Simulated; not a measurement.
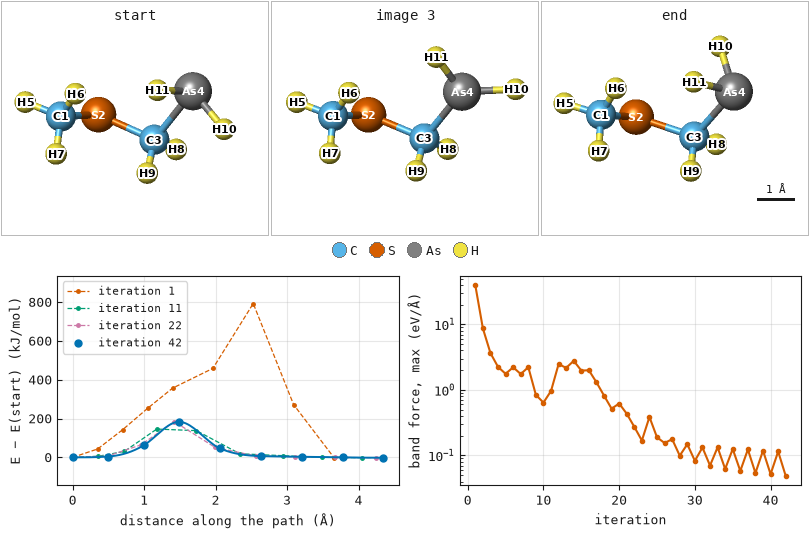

A search for the minimum-energy path of C$_{2}$H$_{7}$AsS by the nudged elastic band. Images are numbered from 0 (start) to 8 (end). The plot follows the band through its iterations. A ball-and-stick model, seen from a free direction.

All numbers below come from RKS PBE-D4/def2-SVP. Settings: 7 movable images; climbing image; force threshold 0.05 eV/Å; iteration limit 60; optimiser L-BFGS; largest step 0.5 Å; starting path through a guess of the saddle point.

Q: How did the profile develop, and is the result final?

A: The run is converged, with reservations. The band converged in 42 iterations. The largest component of the band force went from 40 to 0.049 eV/Å. The climbing image converged on the top of the path. Its curvatures weren't checked. The step length is far from the usual. The first iteration put the highest image at 792.6 kJ/mol. The energy climbs by 183.0 kJ/mol to image 3 and then falls by 184.8 kJ/mol, so the end point sits at −1.8 kJ/mol.

The run took 8.4 min on 2 threads of Arm Neoverse V2, on a shared host, peak memory 0.16 GiB.
